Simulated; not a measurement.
**Run report: C$_{2}$H$_{23}$NO$_{10}$, molecular dynamics (part 1 of 3)**

System: C$_{2}$H$_{23}$NO$_{10}$ (disordered cell, 36 atoms in the cell).
Method: DFT PBE-D3(BJ), scalar-relativistic, plane waves, PAW, no spin polarisation.

It belongs to a series of runs on one base structure; here: dynamics from the last frame of the run before. Figures and captions count atoms from 1; the log counts them from 0 in places.

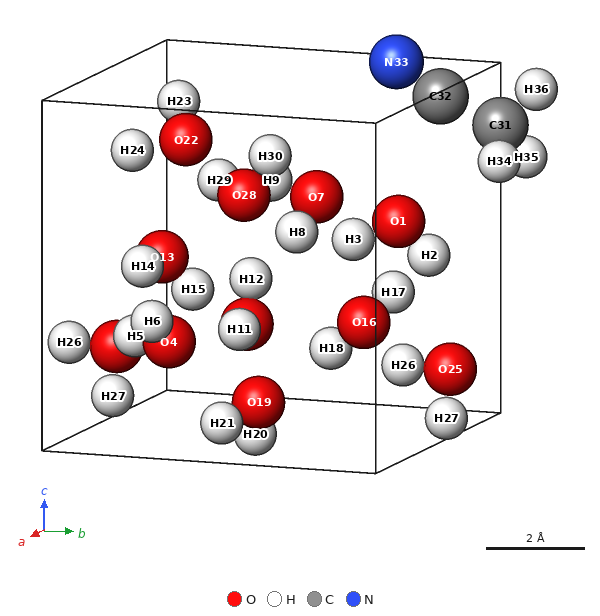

Fig. 1: The input geometry (spheres-only view of the cell of the calculation, seen slightly off an axis; atoms are numbered from 1 in the order of the input).

Results in brief:

```csv
quantity,value
outcome,finished
mean temperature over the second half,1437 K
trajectory,"400 steps, 200 fs"
ensemble,nve
temperature in the input,1500.0 K
time step,0.5 fs
electrons treated,96
potential energy (free energy of the electrons) (last step),−6925.5790 eV
Fermi energy (last step),−0.546 eV
largest force (length of the vector) (last step),5.265 eV/Å
hardware,"1 thread of Intel Xeon (Sapphire Rapids), 16 GiB of memory available, shared host"
wall time,10 min
peak memory,0.49 GiB
```

Notes:

The input asks for low accuracy. The k-point mesh may be coarse for a cell of this size, so the results may not be converged. So short a trajectory is not equilibrated.

Input:
```yaml
accuracy: low
crystal:
  lattice:
    - [7.287362, 0.0, 0.0]
    - [0.0, 7.287362, 0.0]
    - [0.0, 0.0, 7.287362]
  atoms:
    - { symbol: O, position: [0.56730445, -0.09343907, 0.63865044] }
    - { symbol: H, position: [0.50203202, -0.02721688, 0.53538971] }
    - { symbol: H, position: [0.61092307, -0.2129434, 0.5872375] }
    - { symbol: O, position: [0.80503355, 0.30813377, 0.29797433] }
    - { symbol: H, position: [0.74455282, 0.18174085, 0.29586398] }
    - { symbol: H, position: [0.9110683, 0.29622019, 0.37335512] }
    - { symbol: O, position: [0.26052022, 0.54661795, 0.63263508] }
    - { symbol: H, position: [0.36649696, 0.52631469, 0.54912225] }
    - { symbol: H, position: [0.29876441, 0.42367585, 0.67883415] }
    - { symbol: O, position: [0.29028252, 0.34865239, 0.26144642] }
    - { symbol: H, position: [0.43315683, 0.37959999, 0.27321004] }
    - { symbol: H, position: [0.25837288, 0.3483845, 0.38588135] }
    - { symbol: O, position: [0.11929124, 1.03012777, 0.40360385] }
    - { symbol: H, position: [0.24600088, 1.01909221, 0.3978871] }
    - { symbol: H, position: [0.07928844, 1.10702506, 0.30926099] }
    - { symbol: O, position: [0.34470796, 0.71883505, 0.29977096] }
    - { symbol: H, position: [0.23079255, 0.76478614, 0.36986811] }
    - { symbol: H, position: [0.33364225, 0.61606136, 0.21762085] }
    - { symbol: O, position: [0.58629982, 0.49390035, 0.09862548] }
    - { symbol: H, position: [0.52141726, 0.46002455, -0.00524347] }
    - { symbol: H, position: [0.69760913, 0.42548427, 0.05491151] }
    - { symbol: O, position: [0.47243156, 0.23346334, 0.81217717] }
    - { symbol: H, position: [0.38538827, 0.17946682, 0.90285184] }
    - { symbol: H, position: [0.52562034, 0.09314863, 0.78175711] }
    - { symbol: O, position: [0.42601565, 1.00864294, 0.19919509] }
    - { symbol: H, position: [0.46180145, 0.87997048, 0.20907865] }
    - { symbol: H, position: [0.48734813, 1.01983015, 0.07028174] }
    - { symbol: O, position: [0.73958068, 0.50772408, 0.7176444] }
    - { symbol: H, position: [0.65002458, 0.39891296, 0.73840651] }
    - { symbol: H, position: [0.72890709, 0.58207359, 0.8332945] }
    - { symbol: C, position: [1.01672143, 0.00586003, 0.82489029] }
    - { symbol: C, position: [1.05223262, -0.16024496, 0.90214108] }
    - { symbol: "N", position: [1.08576359, -0.28007717, 0.99878463] }
    - { symbol: H, position: [1.14776734, 0.05086701, 0.74689245] }
    - { symbol: H, position: [0.89673858, 0.03703358, 0.71557436] }
    - { symbol: H, position: [1.00698371, 0.10960209, 0.9316709] }
basis:
  ecutwfc: 420.0
kpoints:
  mp_grid: { grid: [1, 1, 1] }
hamiltonian:
  xc: pbe
  dispersion: d3bj
scf:
  occupations: { method: fermi_dirac, width: 0.05 }
  lower_state_search: "off"
md:
  timestep: 0.5
  n_steps: 400
  ensemble: nve
  temperature: 1500.0
  initial_velocities: maxwell_boltzmann
  seed: 919368
```

Launch command:
```bash
dft run input.yaml --threads 1 --pin off --max-ram 3072MiB --backend cpu --events-out ev --progress --plain --runs-dir out
```

The program's output:
```
Warning: md: disabling space-group detection — thermal motion breaks the input geometry's symmetry, so no spatial operation reduces the k-mesh or symmetrises the density; time reversal is kept, so that k and −k are solved as one point where they differ and the mesh holds both, and exact exchange and, on two spinor components, a DFT+U term hold to it where the run has them: on two components no moment then forms, and a state that bears one, which a typed moment (crystal.atoms[].spin; refused beside efield: under a hybrid functional) reaches, can lie lower, under hf by electronvolts; crystal.symmetry.detect: false (a key that needs symmetry detection or time reversal refuses this as the deck is read) with time_reversal: false beside it drops time reversal too
Engine: dft, x86_64-unknown-linux-gnu
Pseudopotentials: kind: paw
Pseudopotential: O, paw, valence charge 6, recommended cutoff 420 eV (normal), O.paw
Pseudopotential: H, paw, valence charge 1, recommended cutoff 420 eV (normal), H.paw
Pseudopotential: C, paw, valence charge 4, recommended cutoff 420 eV (normal), C.paw
Pseudopotential: N, paw, valence charge 5, recommended cutoff 420 eV (normal), N.paw
Functional definition: PBE
  parameter kappa = 0.804
  parameter beta = 0.06672455060314922
  exchange = pbe_x(kappa = kappa, mu = beta*pi^2/3)
  correlation = pbe_c(beta = beta)
Crystal: 36 atoms, lattice volume = 387.000 Å³
Basis set: ecut = 420 eV, 7521 PW (Γ), exchange–correlation on 100×100×100 points (8 copies of the dense FFT grid, shifted against one another)
Bands: 84, of which v1, the nominal top of the filled ones, is band 48 counted from 1 (47 counted from 0)
Symmetry: 1 space group operations
k-points: 1
Non-local potential: O, projectors of the file, l = 0: 2, l = 1: 2, l = 2: 1
Non-local potential: H, projectors of the file, l = 0: 2, l = 1: 1
Non-local potential: C, projectors of the file, l = 0: 2, l = 1: 2, l = 2: 1
Non-local potential: N, projectors of the file, l = 0: 2, l = 1: 2, l = 2: 1
PAW form: soft (Blöchl's): semilocal exchange-correlation on the pseudo side does not see the compensation charge
PAW one-centre angular grid: O, 110 points (default); XC on 64 Gauss nodes
PAW one-centre angular grid: H, 110 points (default); XC on 64 Gauss nodes
PAW one-centre angular grid: C, 110 points (default); XC on 64 Gauss nodes
PAW one-centre angular grid: N, 110 points (default); XC on 64 Gauss nodes
Initial density: superposition of atomic densities (neutral atoms: chi_scale 0, normalization atom), corrected by the library's trained network
Initial wavefunctions: pseudopotential atomic-orbital guess
Functional: x = pbe(κ = 0.804, μ = 0.2195149727645171), c = pbe(β = 0.06672455060314922)
SCF iter   1: F=—  HF=-6925.026472 eV  |F-HF|=—  |Δ(HF+E_count)|=         —  Δρ=4.13e-3  dr2=8.08e-2  ethr=1.77e-3  ⟨swp⟩=6.0  Hψ=389  notcnv=0  defer=7
preconditioner: auto → Resta (q_TF=auto, 2.163 Å⁻¹)  ε∞=2.2  [insulator: Δε(μ)=3.596 eV  Ē_g=16.717 eV  σ=0.050 eV  W_gap=1.00  n_scr=80 (ndim 8)  ℏωp=18.5 eV  f_vac=0.265  D(μ)=0.00/eV (n_scr^D=0)  ε∞_Penn≈2.2]
SCF iter   2: F=—  HF=-6925.001330 eV  |F-HF|=—  |Δ(HF+E_count)|=   2.51e-2  Δρ=2.05e-3  dr2=1.60e-2  ethr=8.41e-5  ⟨swp⟩=2.0  Hψ=138  notcnv=0  defer=29
SCF iter   3: F=—  HF=-6924.996789 eV  |F-HF|=—  |Δ(HF+E_count)|=   4.54e-3  Δρ=8.54e-4  dr2=4.54e-3  ethr=1.67e-5  ⟨swp⟩=2.0  Hψ=101  notcnv=0  defer=29
SCF iter   4: F=—  HF=-6924.995556 eV  |F-HF|=—  |Δ(HF+E_count)|=   1.23e-3  Δρ=4.63e-4  dr2=1.03e-3  ethr=4.73e-6  ⟨swp⟩=2.0  Hψ=93  notcnv=0  defer=29
SCF iter   5: F=—  HF=-6924.995453 eV  |F-HF|=—  |Δ(HF+E_count)|=   1.03e-4  Δρ=2.25e-4  dr2=2.26e-4  ethr=1.07e-6  ⟨swp⟩=2.0  Hψ=90  notcnv=0  defer=29
SCF iter   6: F=—  HF=-6924.995429 eV  |F-HF|=—  |Δ(HF+E_count)|=   2.34e-5  Δρ=6.81e-5  dr2=1.79e-5  ethr=2.35e-7  ⟨swp⟩=2.0  Hψ=91  notcnv=0  defer=29
SCF iter   7: F=—  HF=-6924.995387 eV  |F-HF|=—  |Δ(HF+E_count)|=   4.23e-5  Δρ=2.85e-5  dr2=2.64e-6  ethr=1.86e-8  ⟨swp⟩=2.0  Hψ=123  notcnv=0  defer=29
SCF iter   8: F=—  HF=-6924.995387 eV  |F-HF|=—  |Δ(HF+E_count)|=   3.83e-7  Δρ=7.42e-6  dr2=1.75e-7  ethr=2.75e-9  ⟨swp⟩=2.0  Hψ=94  notcnv=0  defer=29
SCF iter   9: F=—  HF=-6924.995387 eV  |F-HF|=—  |Δ(HF+E_count)|=   1.54e-7  Δρ=3.39e-6  dr2=3.83e-8  ethr=3.75e-11  ⟨swp⟩=5.0  Hψ=250  notcnv=0
SCF iter  10: F=-6924.995387 eV  HF=-6924.995387 eV  |F-HF|=1.98e-10  |Δ(HF+E_count)|=   4.88e-9  Δρ=1.11e-6  dr2=3.84e-9  ethr=3.75e-11  ⟨swp⟩=5.0  Hψ=217  notcnv=0
SCF 1 converged in 10 iterations: F = -6924.995387 eV  dr2 = 3.84e-9
  greatest PAW one-centre occupation: 0.875 electrons in one spin orbital (limit 2), on the O atom at site 6 (counted from 0), in its partial waves of l = 0
md step     0: t =     0.00 fs  T =  1500.0 K  F+E_penalty+E_count = -6924.99538740 eV  E_kin = 6.786150 eV  conserved = -6918.20923745 eV  (10 SCF iters)
Initial density: handed on by an earlier stage of this run
Initial wavefunctions: those handed on with the density
iter 1 solved again at ethr=5.03e-5 eV; its pass at ethr=3.10e-3 eV (dr2=4.83e-2 eV) is discarded
SCF iter   1: F=—  HF=-6925.165683 eV  |F-HF|=—  |Δ(HF+E_count)|=         —  Δρ=5.24e-3  dr2=4.66e-2  ethr=5.03e-5  ⟨swp⟩=3.0  Hψ=412  notcnv=0
preconditioner: auto → Resta (q_TF=auto, 2.163 Å⁻¹)  ε∞=2.2  [insulator: Δε(μ)=3.432 eV  Ē_g=16.743 eV  σ=0.050 eV  W_gap=1.00  n_scr=80 (ndim 8)  ℏωp=18.5 eV  f_vac=0.272  D(μ)=0.00/eV (n_scr^D=0)  ε∞_Penn≈2.2]
SCF iter   2: F=—  HF=-6925.159520 eV  |F-HF|=—  |Δ(HF+E_count)|=   6.16e-3  Δρ=2.40e-3  dr2=7.65e-3  ethr=4.85e-5  ⟨swp⟩=2.0  Hψ=147  notcnv=0
SCF iter   3: F=—  HF=-6925.159824 eV  |F-HF|=—  |Δ(HF+E_count)|=   3.04e-4  Δρ=1.02e-3  dr2=1.60e-3  ethr=7.96e-6  ⟨swp⟩=2.0  Hψ=113  notcnv=0
SCF iter   4: F=—  HF=-6925.160098 eV  |F-HF|=—  |Δ(HF+E_count)|=   2.73e-4  Δρ=2.14e-4  dr2=1.85e-4  ethr=1.66e-6  ⟨swp⟩=2.0  Hψ=117  notcnv=0
SCF iter   5: F=—  HF=-6925.160108 eV  |F-HF|=—  |Δ(HF+E_count)|=   1.04e-5  Δρ=1.21e-4  dr2=6.74e-5  ethr=1.93e-7  ⟨swp⟩=2.0  Hψ=122  notcnv=0
SCF iter   6: F=—  HF=-6925.160131 eV  |F-HF|=—  |Δ(HF+E_count)|=   2.32e-5  Δρ=3.78e-5  dr2=6.55e-6  ethr=7.03e-8  ⟨swp⟩=2.0  Hψ=115  notcnv=0
SCF iter   7: F=—  HF=-6925.160104 eV  |F-HF|=—  |Δ(HF+E_count)|=   2.70e-5  Δρ=1.43e-5  dr2=9.21e-7  ethr=6.83e-9  ⟨swp⟩=2.0  Hψ=123  notcnv=0
SCF iter   8: F=—  HF=-6925.160104 eV  |F-HF|=—  |Δ(HF+E_count)|=   1.85e-7  Δρ=4.13e-6  dr2=6.89e-8  ethr=9.59e-10  ⟨swp⟩=2.0  Hψ=112  notcnv=0
SCF iter   9: F=-6925.160104 eV  HF=-6925.160104 eV  |F-HF|=2.28e-9  |Δ(HF+E_count)|=   2.03e-8  Δρ=1.29e-6  dr2=5.40e-9  ethr=3.75e-11  ⟨swp⟩=4.0  Hψ=219  notcnv=0
SCF 2 converged in 9 iterations: F = -6925.160104 eV  dr2 = 5.40e-9
  greatest PAW one-centre occupation: 0.874 electrons in one spin orbital (limit 2), on the O atom at site 6 (counted from 0), in its partial waves of l = 0
md step     1: t =     0.50 fs  T =  1535.8 K  F+E_penalty+E_count = -6925.16010440 eV  E_kin = 6.947924 eV  conserved = -6918.21218041 eV  (9 SCF iters, 3 dispersion substeps)
[... from here on the SCF iterations and repeated set-up lines of each step are left out, up to the last step ...]
md step     2: t =     1.00 fs  T =  1565.3 K  F+E_penalty+E_count = -6925.29654269 eV  E_kin = 7.081629 eV  conserved = -6918.21491367 eV  (9 SCF iters, 3 dispersion substeps)
md step     3: t =     1.50 fs  T =  1580.6 K  F+E_penalty+E_count = -6925.36635647 eV  E_kin = 7.151004 eV  conserved = -6918.21535297 eV  (9 SCF iters, 3 dispersion substeps)
md step     4: t =     2.00 fs  T =  1580.3 K  F+E_penalty+E_count = -6925.36324497 eV  E_kin = 7.149485 eV  conserved = -6918.21375962 eV  (9 SCF iters, 3 dispersion substeps)
md step     5: t =     2.50 fs  T =  1568.8 K  F+E_penalty+E_count = -6925.30975356 eV  E_kin = 7.097475 eV  conserved = -6918.21227850 eV  (6 SCF iters, 3 dispersion substeps)
md step     6: t =     3.00 fs  T =  1551.2 K  F+E_penalty+E_count = -6925.22944527 eV  E_kin = 7.017699 eV  conserved = -6918.21174600 eV  (5 SCF iters, 3 dispersion substeps)
md step     7: t =     3.50 fs  T =  1530.3 K  F+E_penalty+E_count = -6925.13451225 eV  E_kin = 6.923299 eV  conserved = -6918.21121322 eV  (5 SCF iters, 3 dispersion substeps)
md step     8: t =     4.00 fs  T =  1508.7 K  F+E_penalty+E_count = -6925.03594019 eV  E_kin = 6.825724 eV  conserved = -6918.21021612 eV  (5 SCF iters, 3 dispersion substeps)
md step     9: t =     4.50 fs  T =  1489.6 K  F+E_penalty+E_count = -6924.94867750 eV  E_kin = 6.739254 eV  conserved = -6918.20942356 eV  (5 SCF iters, 3 dispersion substeps)
md step    10: t =     5.00 fs  T =  1475.0 K  F+E_penalty+E_count = -6924.88234911 eV  E_kin = 6.672847 eV  conserved = -6918.20950243 eV  (8 SCF iters, 3 dispersion substeps)
md step    11: t =     5.50 fs  T =  1463.7 K  F+E_penalty+E_count = -6924.83220767 eV  E_kin = 6.622057 eV  conserved = -6918.21015078 eV  (6 SCF iters, 3 dispersion substeps)
md step    12: t =     6.00 fs  T =  1453.0 K  F+E_penalty+E_count = -6924.78374942 eV  E_kin = 6.573294 eV  conserved = -6918.21045592 eV  (5 SCF iters, 3 dispersion substeps)
md step    13: t =     6.50 fs  T =  1440.3 K  F+E_penalty+E_count = -6924.72612664 eV  E_kin = 6.516035 eV  conserved = -6918.21009166 eV  (5 SCF iters, 3 dispersion substeps)
md step    14: t =     7.00 fs  T =  1425.5 K  F+E_penalty+E_count = -6924.65834770 eV  E_kin = 6.448979 eV  conserved = -6918.20936851 eV  (5 SCF iters, 3 dispersion substeps)
md step    15: t =     7.50 fs  T =  1410.0 K  F+E_penalty+E_count = -6924.58731401 eV  E_kin = 6.379193 eV  conserved = -6918.20812074 eV  (6 SCF iters, 3 dispersion substeps)
md step    16: t =     8.00 fs  T =  1397.8 K  F+E_penalty+E_count = -6924.53006873 eV  E_kin = 6.323890 eV  conserved = -6918.20617910 eV  (5 SCF iters, 3 dispersion substeps)
md step    17: t =     8.50 fs  T =  1394.6 K  F+E_penalty+E_count = -6924.51394332 eV  E_kin = 6.309224 eV  conserved = -6918.20471925 eV  (5 SCF iters, 3 dispersion substeps)
md step    18: t =     9.00 fs  T =  1404.4 K  F+E_penalty+E_count = -6924.55902159 eV  E_kin = 6.353515 eV  conserved = -6918.20550703 eV  (4 SCF iters, 3 dispersion substeps)
md step    19: t =     9.50 fs  T =  1424.5 K  F+E_penalty+E_count = -6924.65354569 eV  E_kin = 6.444570 eV  conserved = -6918.20897590 eV  (5 SCF iters, 3 dispersion substeps)
md step    20: t =    10.00 fs  T =  1444.6 K  F+E_penalty+E_count = -6924.74882936 eV  E_kin = 6.535342 eV  conserved = -6918.21348686 eV  (9 SCF iters, 3 dispersion substeps)
md step    21: t =    10.50 fs  T =  1452.0 K  F+E_penalty+E_count = -6924.78483634 eV  E_kin = 6.568919 eV  conserved = -6918.21591767 eV  (5 SCF iters, 3 dispersion substeps)
```
